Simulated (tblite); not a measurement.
Geometry relaxation of C5H13NSi (part 1 of 2)

System: C5H13NSi.
Method: GFN2-xTB geometry optimisation, gas phase (tblite 0.8.0).

It belongs to a series of runs on one base structure; here: constitutional isomer.

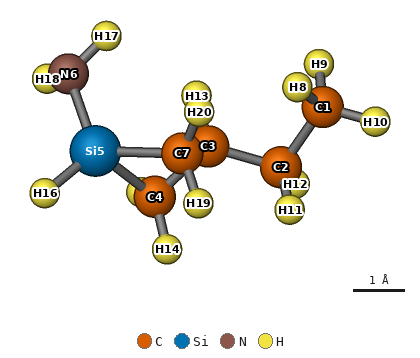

Fig. 1: The starting structure (ball-and-stick view, seen at a tilt; atoms are numbered from 1 in the order of the input).

**Key numbers**

- outcome: converged
- total energy: −598.0022 eV
- hardware: 1 CPU thread, shared host
- wall time: 1.3 s
- peak memory: 0.18 GiB

**Input**
```
{"job": {"kind": "relax", "xc": "GFN2-xTB", "basis": "xTB"}, "charge": 0, "multiplicity": 1}
C      2.391000     0.728600     0.325900
C      1.618800    -0.261800    -0.548000
C      0.173000    -0.007500    -0.246800
C     -0.837300    -0.849700    -0.985400
Si    -2.027000    -0.448000     0.422500
N     -2.642100     1.193500     0.240900
C     -0.305100    -0.634800     1.058200
H      1.889500     0.766600     1.327900
H      2.263300     1.766200    -0.096100
H      3.440700     0.450600     0.401300
H      1.841600    -1.284100    -0.121900
H      1.886900    -0.228400    -1.594200
H     -0.113100     1.061200    -0.311200
H     -0.540500    -1.922500    -1.011400
H     -1.125500    -0.425600    -1.965100
H     -2.973300    -1.491100     0.750900
H     -1.931800     1.941200     0.465700
H     -3.073400     1.393900    -0.683400
H      0.063700    -1.679200     1.124600
H     -0.004600    -0.058500     1.945200
```

The first line tells a small driver script what to run in tblite; the rest is the geometry in Å.

Command:
```bash
OMP_NUM_THREADS=1 python <driver script> task.json out
```

**Output**
```
step      E/eV     max force
  0    -596.78616    2.961
  1    -597.10081    1.151
  2    -597.23863    0.971
  3    -597.37897    0.625
  4    -597.44415    0.489
  5    -597.49149    0.438
  6    -597.52352    0.476
  7    -597.55534    0.439
  8    -597.58365    0.418
  9    -597.61108    0.403
 10    -597.63559    0.505
 11    -597.65916    0.446
 12    -597.68105    0.285
 13    -597.69747    0.245
 14    -597.70784    0.216
 15    -597.71544    0.228
 16    -597.72339    0.199
 17    -597.73297    0.246
 18    -597.74391    0.282
 19    -597.75550    0.310
 20    -597.76722    0.253
 21    -597.77853    0.213
 22    -597.78907    0.253
 23    -597.79945    0.322
 24    -597.81097    0.328
 25    -597.82492    0.267
 26    -597.84113    0.365
 27    -597.85694    0.341
 28    -597.86901    0.295
 29    -597.87655    0.225
 30    -597.88169    0.192
 31    -597.88657    0.190
 32    -597.89081    0.236
 33    -597.89527    0.178
 34    -597.89889    0.097
 35    -597.90113    0.119
 36    -597.90369    0.110
 37    -597.90720    0.158
 38    -597.91060    0.141
 39    -597.91331    0.116
 40    -597.91569    0.137
 41    -597.91852    0.146
 42    -597.92267    0.194
 43    -597.92813    0.202
 44    -597.93377    0.144
 45    -597.93842    0.128
 46    -597.94197    0.109
 47    -597.94500    0.137
 48    -597.94822    0.126
 49    -597.95118    0.130
 50    -597.95352    0.165
 51    -597.95594    0.106
 52    -597.95837    0.115
 53    -597.96030    0.092
 54    -597.96313    0.109
 55    -597.96628    0.112
 56    -597.96917    0.107
 57    -597.97143    0.126
 58    -597.97340    0.130
 59    -597.97519    0.173
 60    -597.97673    0.086
 61    -597.97820    0.083
 62    -597.97977    0.088
 63    -597.98106    0.104
 64    -597.98297    0.086
 65    -597.98422    0.182
 66    -597.98532    0.077
 67    -597.98634    0.065
 68    -597.98716    0.060
 69    -597.98780    0.064
 70    -597.98851    0.056
 71    -597.98938    0.061
 72    -597.99044    0.064
 73    -597.99149    0.065
 74    -597.99243    0.065
 75    -597.99336    0.074
 76    -597.99432    0.077
 77    -597.99524    0.065
 78    -597.99593    0.054
 79    -597.99642    0.045
 80    -597.99676    0.039
 81    -597.99706    0.030
 82    -597.99725    0.025
 83    -597.99737    0.025
 84    -597.99747    0.030
 85    -597.99761    0.033
 86    -597.99782    0.034
 87    -597.99812    0.034
 88    -597.99848    0.040
 89    -597.99880    0.039
 90    -597.99904    0.033
 91    -597.99926    0.032
 92    -597.99952    0.037
 93    -597.99983    0.043
 94    -598.00015    0.037
 95    -598.00045    0.040
 96    -598.00071    0.035
 97    -598.00094    0.026
 98    -598.00116    0.029
 99    -598.00137    0.031
100    -598.00159    0.045
101    -598.00181    0.040
102    -598.00197    0.030
103    -598.00205    0.015
104    -598.00209    0.012
105    -598.00212    0.015
106    -598.00216    0.016
107    -598.00221    0.016
108    -598.00224    0.009
```

**Trajectory as extended XYZ (Å, eV, eV/Å), 24 of the 109 frames kept, from step=0 to step=108**
```
20
Properties=species:S:1:pos:R:3:forces:R:3 step=0 energy=-596.78616
C     2.3910    0.7286    0.3259   -0.5160   1.0310  -0.0490
C     1.6188   -0.2618   -0.5480    0.5750  -0.6100   1.5910
C     0.1730   -0.0075   -0.2468   -0.2130  -0.9260  -0.2600
C    -0.8373   -0.8497   -0.9854   -1.0210   0.0600  -2.2780
Si   -2.0270   -0.4480    0.4225   -1.5820  -0.1340  -0.4430
N    -2.6421    1.1935    0.2409    0.7400   0.4240  -0.2110
C    -0.3051   -0.6348    1.0582    1.4610   1.1580   2.3010
H     1.8895    0.7666    1.3279    0.8460  -0.1840  -0.7480
H     2.2633    1.7662   -0.0961    0.4640  -0.9510   0.3280
H     3.4407    0.4506    0.4013   -0.1310   0.2970   0.1280
H     1.8416   -1.2841   -0.1219   -0.0300   0.7060  -0.7820
H     1.8869   -0.2284   -1.5942    0.0230   0.1220  -0.1800
H    -0.1131    1.0612   -0.3112    0.5310  -0.4890  -0.0320
H    -0.5405   -1.9225   -1.0114   -0.1820   0.9760  -0.4630
H    -1.1255   -0.4256   -1.9651    0.4070  -0.7470  -0.0660
H    -2.9733   -1.4911    0.7509   -0.3980   0.0960   0.1560
H    -1.9318    1.9412    0.4657   -1.2140  -1.0320  -0.3910
H    -3.0734    1.3939   -0.6834    0.4860  -0.1340   1.0580
H     0.0637   -1.6792    1.1246   -0.3340   0.7830   0.1860
H    -0.0046   -0.0585    1.9452    0.0870  -0.4450   0.1540
20
Properties=species:S:1:pos:R:3:forces:R:3 step=5 energy=-597.49149
C     2.3942    0.7438    0.3190    0.0950   0.0280   0.0930
C     1.6300   -0.2782   -0.5054    0.0840  -0.2060   0.0570
C     0.1589   -0.0657   -0.2499    0.0460   0.1320   0.0540
C    -0.8995   -0.8265   -1.0645    0.3280  -0.0530  -0.1260
Si   -2.0694   -0.4920    0.3940   -0.0860  -0.0280   0.0750
N    -2.6272    1.1456    0.2516   -0.1550   0.0950   0.0620
C    -0.3140   -0.5543    1.1300   -0.0080  -0.0220   0.0510
H     1.9669    0.7601    1.3148    0.0690   0.0810   0.1730
H     2.3066    1.7419   -0.1015    0.0010   0.0160  -0.0800
H     3.4415    0.4948    0.4142    0.2560  -0.0430  -0.0990
H     1.8811   -1.2830   -0.1745    0.2050  -0.2080   0.0140
H     1.8824   -0.2076   -1.5593   -0.0100   0.1170  -0.2060
H    -0.0390    0.9961   -0.3276    0.0180   0.4040  -0.1490
H    -0.5730   -1.8587   -1.1003   -0.1150  -0.2250  -0.2700
H    -1.0952   -0.4770   -2.0777    0.0920   0.0480   0.1060
H    -3.0548   -1.4846    0.7778   -0.2250   0.0940   0.0430
H    -1.9902    1.9011    0.4624    0.0090  -0.1760   0.2400
H    -3.0636    1.3925   -0.6230   -0.2330  -0.1270  -0.0040
H     0.0213   -1.5911    1.1848   -0.1400  -0.0170   0.3270
H     0.0377   -0.0465    2.0348   -0.2290   0.0900  -0.3620
20
Properties=species:S:1:pos:R:3:forces:R:3 step=9 energy=-597.61108
C     2.4269    0.7388    0.3301    0.0870  -0.0880  -0.0610
C     1.6561   -0.3020   -0.4926    0.0480   0.1690  -0.0070
C     0.1745   -0.0599   -0.2461    0.0730  -0.2270  -0.0920
C    -0.8716   -0.8292   -1.0884   -0.1460  -0.0570   0.1240
Si   -2.0892   -0.5135    0.3816    0.0530   0.0040  -0.2210
N    -2.6647    1.1242    0.2730   -0.0780  -0.1480   0.0580
C    -0.3385   -0.5329    1.1320   -0.0040  -0.0250  -0.1480
H     2.0177    0.7764    1.3421    0.1640  -0.0060  -0.1430
H     2.3224    1.7303   -0.1182    0.0060  -0.1520   0.0710
H     3.4882    0.5050    0.3962   -0.0330  -0.0190  -0.0480
H     1.9380   -1.3213   -0.1930   -0.0750   0.2390  -0.0650
H     1.8755   -0.1797   -1.5627    0.0460  -0.0700   0.2120
H    -0.0007    1.0266   -0.3639    0.0450  -0.3990   0.0300
H    -0.6031   -1.8819   -1.1896    0.1230   0.0910   0.1060
H    -1.0625   -0.4727   -2.1013    0.0390   0.2310   0.1640
H    -3.1329   -1.4540    0.7948    0.0710   0.1770  -0.0870
H    -2.0077    1.8537    0.5155   -0.1360  -0.0910   0.0190
H    -3.1137    1.3675   -0.5983   -0.0790   0.0410   0.1250
H    -0.0230   -1.5668    1.2786    0.0110  -0.0060  -0.0320
H     0.0032    0.0023    2.0100   -0.2150   0.3360  -0.0050
20
Properties=species:S:1:pos:R:3:forces:R:3 step=14 energy=-597.70784
C     2.4741    0.7205    0.3250   -0.0260   0.0720  -0.0050
C     1.6821   -0.3080   -0.4823    0.0750  -0.1130   0.0130
C     0.1971   -0.1063   -0.2476   -0.0140   0.0610   0.0420
C    -0.8552   -0.8433   -1.1026    0.0640   0.0050  -0.0810
Si   -2.0935   -0.5384    0.3326   -0.0540   0.0560   0.0440
N    -2.7246    1.0739    0.3070    0.0240   0.0490  -0.0340
C    -0.3631   -0.5157    1.1245   -0.0070   0.0230   0.0840
H     2.1061    0.7810    1.3470    0.0360  -0.1260   0.0070
H     2.3417    1.7024   -0.1241    0.0660   0.0710   0.0010
H     3.5390    0.4985    0.3600   -0.0560  -0.0680  -0.0930
H     1.9799   -1.3179   -0.2145    0.0420  -0.1850   0.1040
H     1.8951   -0.1675   -1.5420    0.0620  -0.0450  -0.1200
H     0.0346    0.9640   -0.3901   -0.1290   0.1660   0.0390
H    -0.5951   -1.8894   -1.2433    0.0730  -0.0070  -0.0090
H    -1.0262   -0.4032   -2.0819   -0.0130  -0.0030  -0.0560
H    -3.1850   -1.3851    0.7793    0.0070  -0.1580  -0.0920
H    -2.0652    1.7905    0.5730   -0.1140   0.0640  -0.0100
H    -3.1925    1.3601   -0.5399   -0.0880   0.0380   0.0980
H    -0.0537   -1.5339    1.3597    0.1320   0.0910   0.0710
H    -0.1010    0.1283    1.9598   -0.0780   0.0090  -0.0020
20
Properties=species:S:1:pos:R:3:forces:R:3 step=19 energy=-597.75550
C     2.4945    0.7105    0.3095    0.0730  -0.1580  -0.0060
C     1.7018   -0.3337   -0.4798   -0.2180   0.1080  -0.0120
C     0.2074   -0.1039   -0.2449   -0.0500   0.0590   0.0100
C    -0.8357   -0.8394   -1.1182    0.0160   0.0740   0.0780
Si   -2.1005   -0.5459    0.3087    0.0840  -0.0630   0.0040
N    -2.7528    1.0586    0.3180   -0.0140  -0.0110   0.0070
C    -0.3760   -0.4929    1.1321   -0.0030   0.0560  -0.0580
H     2.1662    0.7311    1.3454   -0.0170   0.0190   0.0060
H     2.3736    1.7065   -0.1195   -0.0780  -0.1270   0.0480
H     3.5505    0.4679    0.3009    0.1890  -0.0080  -0.0270
H     2.0024   -1.3515   -0.1883   -0.1510   0.2700  -0.0190
H     1.9276   -0.2018   -1.5459   -0.0750  -0.1450   0.1110
H     0.0143    0.9685   -0.3813    0.2050  -0.0260  -0.0300
H    -0.5549   -1.8814   -1.2696   -0.0340   0.0890  -0.0310
H    -1.0082   -0.3733   -2.0883    0.0440  -0.1150  -0.0020
H    -3.1954   -1.4180    0.7204    0.1090  -0.0640  -0.1180
H    -2.1358    1.8016    0.6027    0.0280   0.0400   0.0490
H    -3.2845    1.3759   -0.4761   -0.1140  -0.0710   0.0060
H    -0.0107   -1.4764    1.4304   -0.0430   0.1090   0.0260
H    -0.1890    0.2083    1.9432    0.0490  -0.0350  -0.0420
20
Properties=species:S:1:pos:R:3:forces:R:3 step=23 energy=-597.79945
C     2.5320    0.6743    0.2984    0.0100   0.0880   0.0310
C     1.6896   -0.3353   -0.4721    0.1580  -0.0880   0.0300
C     0.2082   -0.0822   -0.2419    0.0300   0.0380   0.0210
C    -0.8194   -0.8207   -1.1227   -0.0090   0.0150  -0.0780
Si   -2.0990   -0.5532    0.2867   -0.0080   0.0880   0.0190
N    -2.7762    1.0445    0.3258   -0.0150  -0.0510   0.0160
C    -0.3869   -0.4555    1.1325   -0.0460   0.0670   0.0820
H     2.2243    0.6841    1.3414    0.1170  -0.0280   0.0370
H     2.3868    1.6756   -0.1013   -0.0060   0.0370  -0.0210
H     3.5933    0.4365    0.2373   -0.0670  -0.0230   0.0320
H     1.9808   -1.3355   -0.1604   -0.1530  -0.2470   0.1390
H     1.9315   -0.2670   -1.5336   -0.1220   0.0890  -0.1330
H     0.0427    0.9887   -0.3826    0.0520   0.1150  -0.0720
H    -0.5254   -1.8531   -1.3002    0.0010  -0.0390   0.1430
H    -0.9805   -0.3748   -2.1004   -0.0180   0.1140  -0.0610
H    -3.1774   -1.4746    0.6335    0.1070  -0.0140  -0.0780
H    -2.2019    1.8143    0.6379   -0.0320  -0.1290  -0.0470
H    -3.3946    1.3651   -0.4047    0.0270  -0.1360   0.0920
H     0.0188   -1.3972    1.5023   -0.1140  -0.0060  -0.1340
H    -0.2520    0.2767    1.9238    0.0870   0.1120  -0.0190
20
Properties=species:S:1:pos:R:3:forces:R:3 step=28 energy=-597.86901
C     2.6008    0.6183    0.2830   -0.0900  -0.1260  -0.0230
C     1.6966   -0.3753   -0.4451   -0.1890  -0.0190   0.0390
C     0.2279   -0.0249   -0.2391   -0.0100   0.0480  -0.0400
C    -0.7845   -0.7683   -1.1443    0.0920   0.0890   0.0770
Si   -2.0860   -0.5483    0.2419    0.0110  -0.0490   0.0020
N    -2.8444    0.9910    0.3585   -0.1190  -0.0380   0.1060
C    -0.4113   -0.3446    1.1368    0.0270   0.0760  -0.1760
H     2.3859    0.5943    1.3495    0.0230   0.0010   0.0030
H     2.4111    1.6289   -0.0771    0.0920  -0.0400  -0.0110
H     3.6520    0.3767    0.1394   -0.0280   0.0270  -0.0380
H     1.8733   -1.3870   -0.0663    0.0960   0.0390  -0.1410
H     1.8876   -0.3530   -1.5279    0.1390  -0.0630   0.2520
H     0.1268    1.0514   -0.4189   -0.0610  -0.0280  -0.0280
H    -0.4770   -1.8056   -1.2892   -0.0150   0.0980   0.0220
H    -0.9307   -0.3272   -2.1309    0.0460   0.0060   0.0860
H    -3.0959   -1.5783    0.4420    0.0000  -0.0230   0.0570
H    -2.3235    1.7848    0.6874    0.0350   0.0330  -0.0380
H    -3.5937    1.2784   -0.2439   -0.0650  -0.0420  -0.0570
H     0.0068   -1.2529    1.5703   -0.0630   0.0600  -0.0790
H    -0.3269    0.4523    1.8737    0.0790  -0.0510  -0.0140
20
Properties=species:S:1:pos:R:3:forces:R:3 step=33 energy=-597.89527
C     2.6187    0.5834    0.2831    0.0860   0.0560   0.0490
C     1.6842   -0.3929   -0.4208    0.1750   0.0210  -0.0280
C     0.2317    0.0058   -0.2428    0.0410  -0.0100  -0.0330
C    -0.7671   -0.7345   -1.1450   -0.1540  -0.0320  -0.0260
Si   -2.0889   -0.5461    0.2279   -0.0790   0.0740  -0.0180
N    -2.9057    0.9606    0.4000   -0.0640   0.0020   0.0400
C    -0.4251   -0.2878    1.1199    0.0210   0.0010   0.0510
H     2.4541    0.5630    1.3580   -0.0110   0.0020   0.0040
H     2.4389    1.5975   -0.0727   -0.0270  -0.0180   0.0250
H     3.6647    0.3527    0.0918   -0.0080  -0.1080   0.0030
H     1.8536   -1.4098   -0.0587   -0.0440   0.0110   0.0860
H     1.9090   -0.3940   -1.4887    0.0430   0.0210  -0.1060
H     0.1475    1.0768   -0.4472    0.0170   0.0470   0.0010
H    -0.4603   -1.7705   -1.2808    0.0200   0.0000  -0.0320
H    -0.9000   -0.2967   -2.1304   -0.0060   0.0280  -0.0480
H    -3.0661   -1.6149    0.3921    0.0170  -0.0050   0.0760
H    -2.3702    1.7651    0.6877   -0.0850  -0.0220  -0.0890
H    -3.6747    1.2286   -0.1906    0.0130  -0.0330   0.0070
H    -0.0166   -1.1880    1.5690    0.0490  -0.0690  -0.0090
H    -0.3327    0.5126    1.8481   -0.0010   0.0340   0.0480
20
Properties=species:S:1:pos:R:3:forces:R:3 step=38 energy=-597.91060
C     2.6431    0.5645    0.2890   -0.0420  -0.0260  -0.0260
C     1.6952   -0.3964   -0.4184   -0.1040  -0.0050   0.0090
C     0.2403    0.0269   -0.2561   -0.0240   0.0280   0.0440
C    -0.7763   -0.7092   -1.1510    0.1320   0.0380  -0.0300
Si   -2.0979   -0.5306    0.2269    0.1180  -0.0260   0.0450
N    -2.9692    0.9413    0.4426   -0.0090   0.0090  -0.0670
C    -0.4226   -0.2559    1.1109   -0.0050  -0.0450   0.0160
H     2.4893    0.5429    1.3655    0.0110  -0.0370  -0.0110
H     2.4546    1.5781   -0.0593    0.0960   0.0330   0.0040
H     3.6763    0.3037    0.0715    0.0230   0.0330   0.0670
H     1.8269   -1.4086   -0.0277    0.0090  -0.0050  -0.0110
H     1.9415   -0.4156   -1.4850   -0.0310  -0.0040   0.0260
H     0.1684    1.1000   -0.4622    0.0360   0.0000  -0.0090
H    -0.4540   -1.7415   -1.2834   -0.0720  -0.0240  -0.0320
H    -0.8913   -0.2754   -2.1419   -0.0740   0.0240  -0.0080
H    -3.0330   -1.6399    0.3944    0.0310   0.0530   0.0680
H    -2.4224    1.7621    0.6519   -0.0560   0.0340  -0.0170
H    -3.7307    1.1849   -0.1686   -0.0540  -0.0460   0.0020
H    -0.0167   -1.1637    1.5542    0.0140   0.0240  -0.0040
H    -0.3266    0.5430    1.8462    0.0000  -0.0550  -0.0660
20
Properties=species:S:1:pos:R:3:forces:R:3 step=42 energy=-597.92267
C     2.6467    0.5572    0.2913    0.0700   0.0350   0.0640
C     1.6912   -0.3943   -0.4193    0.1360   0.0050   0.0270
C     0.2441    0.0377   -0.2611    0.0280  -0.0380  -0.0320
C    -0.7712   -0.6925   -1.1603   -0.1880  -0.0330   0.0370
Si   -2.0838   -0.5226    0.2362   -0.1300   0.0660  -0.0610
N    -2.9952    0.9338    0.4452    0.1090  -0.0040  -0.1130
C    -0.4111   -0.2577    1.1058    0.0140   0.0310  -0.0170
H     2.4924    0.5331    1.3672   -0.0570  -0.0110   0.0220
H     2.4859    1.5793   -0.0507    0.0460  -0.0400  -0.0080
H     3.6824    0.2854    0.0951   -0.0120   0.0020  -0.0170
H     1.8176   -1.4026   -0.0170    0.0060  -0.0270  -0.0680
H     1.9481   -0.4150   -1.4826   -0.0480  -0.0410  -0.0010
H     0.1874    1.1112   -0.4678   -0.0380   0.0040   0.0280
H    -0.4778   -1.7336   -1.2994    0.0410   0.0470  -0.0100
H    -0.9131   -0.2627   -2.1510    0.0130   0.0570   0.0620
H    -3.0125   -1.6288    0.4454    0.0340   0.0100   0.0360
H    -2.4596    1.7731    0.6152   -0.0720  -0.0150  -0.0050
H    -3.7587    1.1492   -0.1767   -0.0140  -0.0840   0.0380
H    -0.0089   -1.1704    1.5390    0.0470  -0.0050  -0.0050
H    -0.3091    0.5310    1.8452    0.0130   0.0410   0.0220
20
Properties=species:S:1:pos:R:3:forces:R:3 step=47 energy=-597.94500
C     2.7113    0.5005    0.3053   -0.0460  -0.0540  -0.0340
C     1.7061   -0.4104   -0.4000   -0.0620  -0.0250  -0.0410
C     0.2670    0.0810   -0.2793   -0.0120   0.0150   0.0560
C    -0.7773   -0.6251   -1.1766    0.1240   0.0150  -0.0060
Si   -2.0811   -0.4900    0.2238    0.0940  -0.0640   0.0760
N    -3.0945    0.8858    0.4414   -0.0010   0.0190  -0.0430
C    -0.4045   -0.1859    1.0844   -0.0060   0.0250   0.0520
H     2.5762    0.4569    1.3842   -0.0240   0.0390  -0.0330
H     2.5964    1.5343   -0.0193   -0.0620  -0.0460   0.0110
H     3.7302    0.1963    0.0726   -0.0130  -0.0620   0.0440
H     1.7688   -1.4174    0.0208    0.0470  -0.0140  -0.0140
H     1.9675   -0.4848   -1.4577    0.0180   0.0570  -0.0720
H     0.2488    1.1545   -0.4923   -0.0120  -0.0050   0.0020
H    -0.4836   -1.6612   -1.3426    0.0150  -0.0060  -0.0330
H    -0.9229   -0.1723   -2.1556    0.0010   0.0570   0.0230
H    -2.9174   -1.6563    0.4789   -0.0270  -0.0290   0.0100
H    -2.6503    1.7828    0.5506   -0.0080   0.0600  -0.0080
H    -3.9464    0.9872   -0.0857    0.0120  -0.0560   0.0000
H     0.0164   -1.0838    1.5369   -0.0690   0.0440   0.0140
H    -0.3159    0.6184    1.8100    0.0310   0.0300  -0.0050
20
Properties=species:S:1:pos:R:3:forces:R:3 step=52 energy=-597.95837
C     2.7227    0.4741    0.3090   -0.0180   0.0050  -0.0060
C     1.7113   -0.4194   -0.4075   -0.0130  -0.0040  -0.0030
C     0.2777    0.0884   -0.2767    0.0170  -0.0100  -0.0230
C    -0.7705   -0.6053   -1.1780   -0.0270   0.0060   0.0400
Si   -2.0675   -0.4864    0.2365   -0.0400   0.0030   0.0030
N    -3.1101    0.8735    0.4102   -0.0290   0.0260   0.0210
C    -0.3956   -0.1600    1.0885    0.0060  -0.0010  -0.0250
H     2.5749    0.4487    1.3857   -0.0540  -0.0450   0.0160
H     2.6249    1.5083   -0.0137   -0.0200   0.0120  -0.0690
H     3.7396    0.1493    0.0961   -0.0190  -0.0320   0.0160
H     1.7794   -1.4302    0.0078   -0.0410   0.0200  -0.0780
H     1.9733   -0.4780   -1.4694   -0.0200   0.0310   0.0450
H     0.2631    1.1611   -0.4951    0.0460  -0.0140   0.0100
H    -0.4862   -1.6371   -1.3818    0.0490   0.0230  -0.0230
H    -0.9327   -0.1153   -2.1373    0.0070  -0.0050   0.0330
H    -2.8990   -1.6540    0.5325    0.0610   0.0340  -0.0350
H    -2.7256    1.8002    0.5142   -0.0330  -0.0870  -0.0670
H    -3.9960    0.9031   -0.0682    0.0760   0.0100   0.0140
H     0.0093   -1.0603    1.5428    0.0310  -0.0130   0.0960
H    -0.2982    0.6499    1.8042    0.0210   0.0400   0.0340
```

Hardware: one thread of Arm Neoverse N1. The machine was shared with other jobs.
